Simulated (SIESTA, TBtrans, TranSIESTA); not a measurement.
# 3 layers of CaO(001) between Ta(100) leads (relaxed at zero bias, lead layers held): electron transport, part 2 of 4

A study of how the conductance of 3 layers of CaO(001) between Ta(100) leads (relaxed at zero bias, lead layers held) changes with the level of theory. The current runs along the third cell vector; the first and last atoms are layers of the leads.

SIESTA 5.4.2, TranSIESTA 5.4.2 and TBtrans 5.4.2; PBE, numerical atomic orbitals (DZP), PseudoDojo norm-conserving files converted to PSML; other levels are named step by step (the session's first sound run).

So far. Step 2 (Relaxing the channel): The path lists 8 of the run's 9 geometries; the energy of the last one is missing from the table. From the first geometry to the last the energy changes by -0.767 eV. Step 3 (Bulk run of the lead): SIESTA lists orbital radii in bohr. The longest on the lead's atoms, 6.78 bohr, is 3.59 Å, so two such orbitals overlap up to 7.17 Å; the nearest atoms of layers two apart are 8.63 Å apart.

### Step 4. Self-consistent junction, 0 V

This step: PBE, numerical atomic orbitals (DZP), PseudoDojo norm-conserving files converted to PSML; open system by non-equilibrium Green functions (TranSIESTA 5.4.2).

System of this step: 3 layers of CaO(001) between Ta(100) leads as built, then relaxed. The cell holds 19 atoms: 13 Ta, 3 O and 3 Ca. Cell: a = 3.320 Å, b = 3.320 Å, c = 29.200 Å, α = 90.0°, β = 90.0°, γ = 90.0°. Regions: left electrode layer, 4 atoms (4 Ta); scattering region, 11 atoms (5 Ta, 3 O and 3 Ca); right electrode layer, 4 atoms (4 Ta). The structure's axis is c.

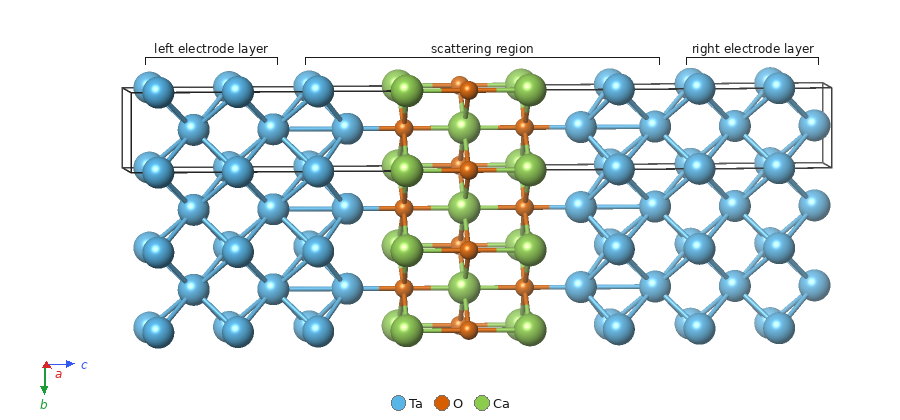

The cell of this step (tantalum blue, oxygen orange, calcium green). 1×3×1 cells are drawn. Some periodic images of atoms are drawn too.

Now the junction itself. A periodic cycle gives a start, then the density is found from Green functions with open boundaries, summed on a complex contour that starts below the deepest valence shell.

The input, DEV.fdf:

```
SystemLabel DEV
NumberOfAtoms 19
NumberOfSpecies 3
%block ChemicalSpeciesLabel
  1 73 Ta
  2 8 O
  3 20 Ca
%endblock ChemicalSpeciesLabel
LatticeConstant 1.0 Ang
%block LatticeVectors
  3.320000 0.000000 0.000000
  0.000000 3.320000 0.000000
  0.000000 0.000000 29.200000
%endblock LatticeVectors
AtomicCoordinatesFormat Ang
%block AtomicCoordinatesAndAtomicSpecies
  0.000000 0.000000 0.830000 1
  1.660000 1.660000 2.490000 1
  0.000000 0.000000 4.150000 1
  1.660000 1.660000 5.810000 1
  -0.000000 0.000000 7.495063 1
  1.660000 1.660000 8.896353 1
  1.660000 1.660000 11.256348 2
  0.000000 -0.000000 11.194615 3
  -0.000000 0.000000 13.771556 2
  1.660000 1.660000 13.765145 3
  1.660000 1.660000 16.281261 2
  -0.000000 0.000000 16.329992 3
  1.660000 1.660000 18.628203 1
  0.000000 0.000000 20.027564 1
  1.660000 1.660000 21.724215 1
  0.000000 0.000000 23.390000 1
  1.660000 1.660000 25.050000 1
  0.000000 0.000000 26.710000 1
  1.660000 1.660000 28.370000 1
%endblock AtomicCoordinatesAndAtomicSpecies
XC.Functional GGA
XC.Authors PBE
PAO.BasisSize DZP
PAO.EnergyShift 0.01 Ry
PAO.SplitNorm 0.15
Mesh.Cutoff 300 Ry
ElectronicTemperature 300 K
Spin non-polarized
MaxSCFIterations 200
SCF.MustConverge true
SCF.DM.Tolerance 0.002
SCF.H.Tolerance 0.03 eV
TS.SCF.DM.Tolerance 0.0001
TS.SCF.H.Tolerance 2.205e-04 Ry
SCF.Mixer.Method Pulay
SCF.Mixer.Weight 0.05
SCF.Mixer.History 10
WriteMullikenPop 1
%block kgrid.MonkhorstPack
  8 0 0 0.0
  0 8 0 0.0
  0 0 2 0.0
%endblock kgrid.MonkhorstPack
%block TS.Elecs
  Left
  Right
%endblock TS.Elecs
%block TS.Elec.Left
  HS ELEC.TSHS
  DM-init bulk
  chemical-potential Left
  semi-inf-direction -A3
  electrode-position 1
  bulk true
  Eta 0.0001 eV
  Out-of-core true
  tbt.Out-of-core false
%endblock TS.Elec.Left
%block TS.Elec.Right
  HS ELEC.TSHS
  DM-init bulk
  chemical-potential Right
  semi-inf-direction +A3
  electrode-position end -1
  bulk true
  Eta 0.0001 eV
  Out-of-core true
  tbt.Out-of-core false
%endblock TS.Elec.Right
%block TS.ChemPots
  Left
  Right
%endblock TS.ChemPots
%block TS.ChemPot.Left
  mu V/2
  contour.eq
    begin
      C-Left
      T-Left
    end
%endblock TS.ChemPot.Left
%block TS.Contour.C-Left
  part circle
  from -90.0 eV + V/2 to -10 kT + V/2
  points 40
  method g-legendre
%endblock TS.Contour.C-Left
%block TS.Contour.T-Left
  part tail
  from prev to inf
  points 10
  method g-fermi
%endblock TS.Contour.T-Left
%block TS.ChemPot.Right
  mu -V/2
  contour.eq
    begin
      C-Right
      T-Right
    end
%endblock TS.ChemPot.Right
%block TS.Contour.C-Right
  part circle
  from -90.0 eV - V/2 to -10 kT - V/2
  points 40
  method g-legendre
%endblock TS.Contour.C-Right
%block TS.Contour.T-Right
  part tail
  from prev to inf
  points 10
  method g-fermi
%endblock TS.Contour.T-Right
TS.Elecs.Neglect.Principal true
TS.Contours.Eq.Pole 2.5 eV
%block TS.Contours.nEq
  neq
%endblock TS.Contours.nEq
%block TS.Contour.nEq.neq
  part line
  from -|V|/2 - 5 kT to |V|/2 + 5 kT
  delta 0.02 eV
  method mid-rule
%endblock TS.Contour.nEq.neq
Diag.ParallelOverK true
SaveElectrostaticPotential true
DM.UseSaveDM true
SolutionMethod transiesta
TS.Voltage 0 eV
TS.SCF.dQ.Converge false
TS.Contours.nEq.Eta 0.005 eV
```

Command:

```bash
OMP_NUM_THREADS=1 mpirun -n 4 siesta DEV.fdf > dzp.scf0.out
```

Output:

```text
[set-up: chosen lines alone; mixer, timer, moment and ruler lines and repeats of a warning are left out throughout]
                           *  WELCOME TO SIESTA  *
reinit: Reading from file DEV.fdf
reinit: System Label: DEV
Semicore shell(s) with  8 electrons included in the valence for Ta
Semicore shell(s) with  8 electrons included in the valence for Ca
# WARNING: This information might be incomplete!
siesta: System type = bulk
initatomlists: Number of atoms, orbitals, and projectors:     19   313   509
redata: Spin configuration                          = none
redata: Mesh Cutoff                                 =   300.0000 Ry
redata: Max. number of SCF Iter                     =      200
Total number of electrons:   217.000000
siesta: k-grid: Number of k-points = 77
Electrode: Left has very few k-points in the semi-infinite direction, at least 20 is recommended.
ts: Voltage                                         =    0.0000 Volts
ts: Electronic temperature                          =  300.000000 K
ts: Solution method                                 =    BTD
ts:           >> Electrodes <<
ts: >> Left
ts:   Semi-infinite direction for electrode         = negative wrt. E3
ts:   Chemical shift                                =    0.000000 eV
ts:   Electronic temperature                        =  300.000000 K
ts:   Bulk H, S in electrode region                 =    T
ts: >> Right
ts:   Semi-infinite direction for electrode         = positive wrt. E3
ts:   Chemical shift                                =    0.000000 eV
ts:   Electronic temperature                        =  300.000000 K
ts:   Bulk H, S in electrode region                 =    T
ts:            >> Residual contour <<
ts:    Number of poles                              =   16
ts:          >> Equilibrium contour <<
 Left principal cell is perfect!
 Right principal cell is perfect!
Attempting to read DM, EDM from TSDE file... Failed...
Attempting to read DM from file... Failed...
transiesta: Initialization run using siesta
InitMesh: MESH = 36 x 36 x 320 = 414720
InitMesh: Mesh cutoff (required, used) =   300.000   324.961 Ry
[...]
iscf     Eharris(eV)        E_KS(eV)     FreeEng(eV)     dDmax    Ef(eV) dHmax(eV)
   scf:    1   -27453.854303   -27511.183180   -27511.219489  1.424667 -2.814802 25.724481
   scf:    2   -27520.465369   -27517.124739   -27517.165626  0.086038 -2.862613 17.708060
   scf:    3   -27501.200791   -27514.421980   -27514.455207  0.114904 -2.986742 38.748587
   scf:    4   -27517.845726   -27520.823375   -27520.861098  0.066404 -2.954985 21.650286
   scf:    5   -27522.139140   -27523.638879   -27523.676944  0.028322 -2.952641 13.866921
   scf:    6   -27529.105311   -27526.777190   -27526.814867  0.060414 -3.030665  8.469086
   scf:    7   -27530.493641   -27529.738432   -27529.775009  0.143163 -3.291619 13.013460
   scf:    8   -27531.123946   -27530.976360   -27531.011532  0.090018 -3.430420  2.920320
   scf:    9   -27531.375697   -27531.296689   -27531.331426  0.038415 -3.504521  3.299531
   scf:   10   -27530.181011   -27530.906093   -27530.942101  0.032516 -3.578127 10.154067
   scf:   11   -27531.155087   -27531.469352   -27531.503243  0.056173 -3.632827  3.315269
   scf:   12   -27531.465867   -27531.522880   -27531.557989  0.012098 -3.634182  1.299158
   scf:   13   -27531.514830   -27531.534363   -27531.569575  0.013617 -3.652440  1.140384
   scf:   14   -27531.520329   -27531.528298   -27531.563397  0.002938 -3.651951  1.582309
   scf:   15   -27531.540547   -27531.541613   -27531.577177  0.005917 -3.653525  0.151736
   scf:   16   -27531.542486   -27531.542183   -27531.577792  0.002467 -3.656914  0.096943
   scf:   17   -27531.542203   -27531.542231   -27531.577848  0.000680 -3.657609  0.088147
   scf:   18   -27531.542436   -27531.542347   -27531.577976  0.000667 -3.658262  0.061405
   scf:   19   -27531.542453   -27531.542416   -27531.578039  0.000719 -3.658741  0.038032
   scf:   20   -27531.542437   -27531.542443   -27531.578089  0.000592 -3.659674  0.061700
   scf:   21   -27531.542536   -27531.542497   -27531.578140  0.000440 -3.659944  0.038482
   scf:   22   -27531.542546   -27531.542525   -27531.578166  0.000429 -3.660382  0.026059
SCF Convergence by DM+H criterion
max |DM_out - DM_in|         :     0.0004291169
max |H_out - H_in|      (eV) :     0.0260591715
SCF cycle converged after 22 iterations
[...]
*  WELCOME TO TRANSIESTA  *
[...]
transiesta: Initializing bulk DM in electrodes.
[...]
transiesta: Charge distribution, target =    217.00000
Total charge                  [Q]  :    216.93588
Device                        [D]  :    111.03699
Left                          [E1] :    49.98545
Left                 / device [C1] :     1.89803
Right                         [E2] :    49.98545
Right                / device [C2] :     2.01541
Other                         [O]  :      2.01455
Excess charge                [dQ]  : -6.41226E-02
ts-q:         D        E1        C1        E2        C2         dQ
ts-q:   112.561    49.985    -2.745    49.985     1.883 -0.332E+01
[...]
iscf     Eharris(eV)        E_KS(eV)     FreeEng(eV)     dDmax    Ef(eV) dHmax(eV)
[... further lines left out ...]
ts-q:   111.481    49.985     1.589    49.985     2.070  0.126E+00
ts-scf:   17   -32235.400948   -32234.994795   -32234.994795  0.012126 -3.660382  4.778249
ts-q:   111.478    49.985     1.513    49.985     2.090  0.666E-01
ts-scf:   18   -32232.979438   -32234.173384   -32234.173384  0.024549 -3.660382  1.094539
ts-q:   111.456    49.985     1.498    49.985     2.079  0.187E-01
ts-scf:   19   -32232.888033   -32233.536474   -32233.536474  0.013236 -3.660382  0.304955
ts-q:   111.442    49.985     1.507    49.985     2.072  0.617E-02
ts-scf:   20   -32233.218048   -32233.381577   -32233.381577  0.006984 -3.660382  0.490278
ts-q:   111.449    49.985     1.499    49.985     2.079  0.129E-01
ts-scf:   21   -32233.374906   -32233.385138   -32233.385138  0.009288 -3.660382  0.474629
ts-q:   111.441    49.985     1.499    49.985     2.074  0.142E-03
ts-scf:   22   -32233.053253   -32233.220702   -32233.220702  0.005593 -3.660382  0.088174
ts-q:   111.440    49.985     1.504    49.985     2.074  0.329E-02
ts-scf:   23   -32233.345764   -32233.283455   -32233.283455  0.001545 -3.660382  0.105947
ts-q:   111.440    49.985     1.502    49.985     2.074  0.157E-02
ts-scf:   24   -32233.259745   -32233.271739   -32233.271739  0.000873 -3.660382  0.008969
ts-q:   111.440    49.985     1.504    49.985     2.074  0.339E-02
ts-scf:   25   -32233.332934   -32233.302334   -32233.302334  0.000655 -3.660382  0.058344
ts-q:   111.439    49.985     1.503    49.985     2.074  0.162E-02
ts-scf:   26   -32233.246005   -32233.274223   -32233.274223  0.000360 -3.660382  0.010212
ts-q:   111.439    49.985     1.503    49.985     2.074  0.143E-02
ts-scf:   27   -32233.267366   -32233.270799   -32233.270799  0.000254 -3.660382  0.007896
ts-q:   111.439    49.985     1.503    49.985     2.074  0.169E-02
ts-scf:   28   -32233.282479   -32233.276635   -32233.276635  0.000057 -3.660382  0.002684
SCF Convergence by DM+H criterion
max |DM_out - DM_in|         :     0.0000567675
max |H_out - H_in|      (eV) :     0.0026836396
     Q(TS) - Q(dev)          :     0.0016893802
SCF cycle converged after 28 iterations
[...]
siesta: E_KS(eV) =           -27530.6673
[...]
Max    2.554945    constrained
[...]
Max    2.554945    constrained
[...]
transiesta: Charge distribution, target =    217.00000
Total charge                  [Q]  :    217.00169
Device                        [D]  :    111.43909
Left                          [E1] :    49.98545
Left                 / device [C1] :     1.50320
Right                         [E2] :    49.98545
Right                / device [C2] :     2.07395
Other                         [O]  :      2.01455
Excess charge                [dQ]  :  1.68938E-03
[...]
siesta: Final energy (eV):
siesta:  Band Struct. =   -6216.678645
siesta:       Kinetic =    8050.397840
siesta:       Hartree =    5180.898814
siesta:         Edftu =       0.000000
siesta:       Eso     =       0.000000
siesta:    Ext. field =       0.000000
siesta:         Exch. =   -5755.587347
siesta:         Corr. =    -423.217396
siesta:     Bulk bias =       0.000000
siesta:   Exch.-corr. =   -6178.804743
siesta:  Ion-electron =  -20069.394420
siesta:       Ion-ion =  -14513.764783
siesta:       Ekinion =       0.000000
siesta: D3 dispersion =       0.000000
siesta:         Total =  -27530.667292
ts:         E-dN  =       0.000000
ts:     Band Stru =   -3087.231082
ts:       Kinetic =    4352.020972
ts:      Ion-elec =  -21073.626895
ts:         Total =  -32233.276635
siesta:         Fermi =      -3.660382
siesta: Atomic forces (eV/Ang):
siesta:      1   -0.000000   -0.000000   -0.004274
siesta:      2    0.000000   -0.000000    0.107749
siesta:      3    0.000003   -0.000003   -0.045423
siesta:      4   -0.000002    0.000005   -1.662232
siesta:      5   -0.000000   -0.000001    2.554945
siesta:      6   -0.000000   -0.000000   -1.238998
siesta:      7    0.000000   -0.000000   -0.026840
siesta:      8   -0.000000    0.000000    0.024630
siesta:      9    0.000000   -0.000000   -0.019117
siesta:     10    0.000000    0.000000   -0.004036
siesta:     11    0.000000   -0.000000    0.006223
siesta:     12   -0.000000    0.000000    0.017051
siesta:     13   -0.000000    0.000000    0.085105
siesta:     14    0.000000   -0.000000   -0.283195
siesta:     15   -0.000001   -0.000002   -0.678171
siesta:     16   -0.000001   -0.000001    1.386662
siesta:     17    0.000001    0.000002   -0.135217
siesta:     18    0.000000    0.000000   -0.075424
siesta:     19   -0.000000    0.000000   -0.006922
siesta: ----------------------------------------
siesta:    Tot    0.000000    0.000000    0.002515
[...]
WARNING: BASIS_ENTHALPY and BASIS_HARRIS_ENTHALPY files are deprecated. They will be removed in future releases.
[...]
Mulliken Atomic Populations:
Atom #   charge [q] valence [e]  Species
     1    -0.000000   13.000000  Ta
     2    -0.000312   13.000312  Ta
     3    -0.001885   13.001885  Ta
     4     0.257875   12.742125  Ta
     5    -0.262930   13.262930  Ta
     6    -0.067383   13.067383  Ta
     7    -0.893692    6.893692  O
     8     0.923078    9.076922  Ca
     9    -1.017295    7.017295  O
    10     1.099962    8.900038  Ca
    11    -0.890191    6.890191  O
    12     0.926109    9.073891  Ca
    13     0.008252   12.991748  Ta
    14    -0.090565   13.090565  Ta
    15     0.036988   12.963012  Ta
    16    -0.028113   13.028113  Ta
    17    -0.001261   13.001261  Ta
    18    -0.000325   13.000325  Ta
    19    -0.000000   13.000000  Ta
--------------------
 Total    -0.001689
[...]
Job completed
Job completed
```

Run time: 3.7 min. Hardware: 4 MPI ranks of Arm Neoverse V2, shared host; peak memory 1.1 GiB.

This step gave:

* orbitals: 313
* excess charge of the open region: 0.00169 e

The potential energy less E_F, planar mean oscillates, so the rows of the table below give means over windows of 2 Å about each position, cut where the curve ends. Its first 14 maxima inside the range that stand out by 2 % of the span (Å: eV): 1.6: -6.94, 3.3: -6.95, 5.0: -7.01, 6.7: -6.65, 8.2: -11.6, 10.0: -2.38, 12.5: -2.11, 15.1: -2.13, 17.4: -2.36, 19.3: -11.7, 20.9: -6.47, 22.6: -7.13, 24.2: -7.03, 25.9: -7.00. Its first 14 minima: 0.8: -20.3, 2.5: -20.3, 4.1: -20.2, 5.8: -20.6, 7.5: -20.4, 8.9: -21.0, 11.2: -23.6, 13.8: -23.8, 16.3: -23.6, 18.6: -20.9, 20.0: -20.6, 21.7: -20.5, 23.4: -20.3, 25.1: -20.2.

Electrostatic, planar mean. Table of potential energy less E_F, planar mean by z; means over each step:

| z (Å) | potential energy less E_F, planar mean (eV) |
| --- | --- |
| 0 | -14.4 |
| 2 | -13.6 |
| 4 | -12.5 |
| 6 | -12.7 |
| 8 | -16.6 |
| 10 | -8.40 |
| 12 | -9.22 |
| 14 | -11.6 |
| 16 | -11.4 |
| 18 | -10.2 |
| 20 | -13.9 |
| 22 | -12.9 |
| 24 | -14.1 |
| 26 | -14.3 |
| 28 | -13.2 |

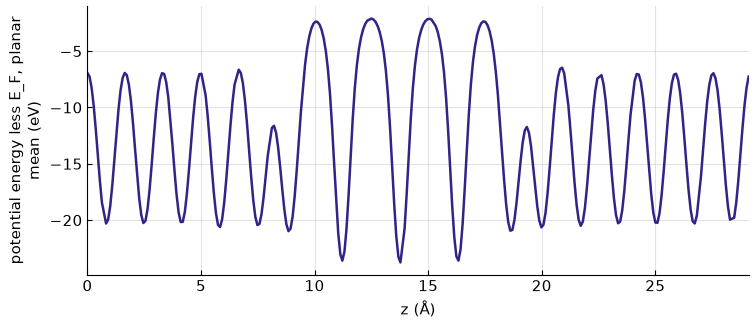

Potential energy less E_F, planar mean against z.

The open region is not held to a fixed charge; it ends 0.0017 electron over neutrality, which is small. The largest force on an atom between the electrode layers and over 3 Å from them is 1.2 eV/Å.

[end of part 2 of 4]

[Logs are printed without paths, hosts, clocks, repeated set-up lines and the standing remarks that a program may print on its own settings, such as how far it seeks lower states.]

[Hosts, paths, dates, database ids (printed as entryN), source tags and the programs' standing remarks are cut or masked in the printed files.]

[The hand estimate by Mott's formula is printed only where it lies within 25 % of the full integral.]
